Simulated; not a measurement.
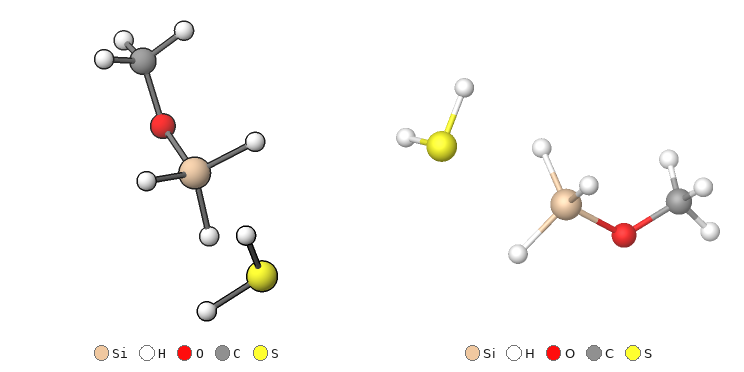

Both panels show the same species.

The computed structure is the end point of a PBE0-D4/def2-TZVP optimisation.

Identify the structure.

The species is CH8OSSi. Judged by distances it falls into 2 fragments: CH6OSi, H2S. The point group is C1. Coordination: 1 Si tetrahedral; 1 O bent; 1 C tetrahedral; 1 S bent.

Time and hardware: the PBE0-D4/def2-TZVP run behind this (12 atoms in its input) took 56 s (wall time) on 4 threads (processor not recorded). The program was a development build.
